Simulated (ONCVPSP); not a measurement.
# Pr: pseudopotential generation

System: praseodymium (Pr, Z = 59), core [Xe], reference valence 4f3 6s1 (an ion of charge +1), valence charge 5.
Method: ONCV potential, PBEsol, fully relativistic, made with ONCVPSP 4.0.1.

Input file:
```
# ATOM AND REFERENCE CONFIGURATION
# atsym  z   nc   nv     iexc    psfile
  Pr 59.00   11    2  -116133      upf
#
#   n    l    f
    1    0    2.00
    2    0    2.00
    2    1    6.00
    3    0    2.00
    3    1    6.00
    3    2   10.00
    4    0    2.00
    4    1    6.00
    4    2   10.00
    5    0    2.00
    5    1    6.00
    4    3    3.00
    6    0    1.00
#
# PSEUDOPOTENTIAL AND OPTIMIZATION
# lmax
    3
#
#   l,   rc,      ep,       ncon, nbas, qcut
    0    3.25    0.00    4    7    2.40
    1    2.50    0.38    3    7    3.30
    2    2.45    0.19    4    8    4.60
    3    1.05    0.00    4    9   19.10
#
# LOCAL POTENTIAL
# lloc, lpopt,  rc(5),   dvloc0
    4    5    0.75    4.00
#
# VANDERBILT-KLEINMAN-BYLANDER PROJECTORs
# l, nproj, debl
    0    1    1.00
    1    2    0.90
    2    1    3.90
    3    2    2.40
#
# MODEL CORE CHARGE
# icmod, fcfact, rcfact
    0    0.00    0.00
#
# LOG DERIVATIVE ANALYSIS
# epsh1, epsh2, depsh
   -2.00    5.00    0.02
#
# OUTPUT GRID
# rlmax, drl
    6.00    0.01
#
# TEST CONFIGURATIONS
# ncnf
    4
# nvcnf
#   n    l    f
    2
    4    3    3.00
    6    0    2.00
#
    2
    4    3    3.00
    6    0    0.00
#
    2
    4    3    2.00
    6    0    0.00
#
    2
    4    3    2.00
    6    0    2.00
#
```

Hardware: 1 CPU thread, shared host.

Command:
```bash
oncvpspr.x < Pr.dat > Pr.out
```

The program's output (extracts):
```
ONCVPSP  (Optimized Norm-Conservinng Vanderbilt PSeudopotential)
relativistic version 4.0.1

#   n    l    f        energy (Ha)
    1    0    2.00    -1.5349052D+03
    2    0    2.00    -2.4701058D+02
    2    1    6.00    -2.1577043D+02    -2.3348075D+02
    3    0    2.00    -5.3447933D+01
    3    1    6.00    -4.4185424D+01    -4.7693623D+01
    3    2   10.00    -3.3383284D+01    -3.4139704D+01
    4    0    2.00    -1.0786137D+01
    4    1    6.00    -7.8768986D+00    -8.6336820D+00
    4    2   10.00    -4.2104748D+00    -4.3431775D+00
    5    0    2.00    -1.6489077D+00
    5    1    6.00    -9.7319130D-01    -1.0764092D+00
    4    3    3.00    -2.5444360D-01    -2.6707270D-01
    6    0    1.00    -2.9696097D-01

Reference configufation results
  iterations    33
  all-electron total energy (Ha)   -9.23895946D+03

Begin loop to  construct optimized pseudo wave functions
and semi-local pseudopoentials for all angular momenta

Calculating optimized projector #   1

 for l=   0

    Fraction of norm inside rc  0.277520
    Optimizing pswf for qcut=   2.40 a_B^-1,  ecut=   2.88 Ha
    Residual kinetic energy error=  1.64D-04 Ha

    Energy error per electron        Cutoff
         Ha          eV             Ha
         0.01000     0.27211        0.90
         0.00100     0.02721        1.56
         0.00010     0.00272        5.89
         0.00001     0.00027       11.61

   Wellstate for l =  1  n =  7 kap= -2
     eigenvalue =   0.3800
     asymptotic potential =   0.8800
     half-point radius =  6.6385

   Wellstate for l =  1  n =  8 kap= -2
     eigenvalue =   1.2800
     asymptotic potential =   1.7800
     half-point radius =  5.9041

Calculating optimized projector #   1

 for l=   1

    Fraction of norm inside rc  0.084825
    Optimizing pswf for qcut=   3.31 a_B^-1,  ecut=   5.46 Ha
    Residual kinetic energy error=  3.91D-04 Ha
 ERROR pspot:  first pseudo wave function has node,          program will stop
 ERROR pspot: try changing psp parameters for this l
```

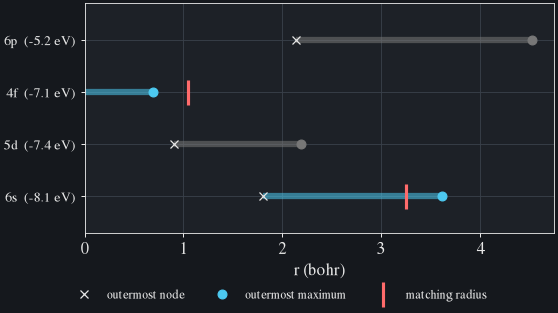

Outer shells of the all-electron reference atom: each bar runs from the outermost node (or the nucleus) to the outermost maximum of u(r); the tick is the radius chosen for the pseudo-wave. Shells without a tick have no pseudo-wave of their own. Levels, nodes and maxima are from ld1.x, scalar-relativistic.

- Radii against the shells: 6s: 3.25 bohr, between node and maximum; 4f: 1.05 bohr, outside the maximum.

Outcome:

- outcome: ended with an error
- wall time: 0.89 s

Diagnosis:

The generator stopped with the message “ERROR pspot: first pseudo wave function has node, program will stop”. In words: the optimised pseudo-wave of the first projector has a node, so the radial equation cannot be inverted for a potential. It was at work on the p channel when it stopped.
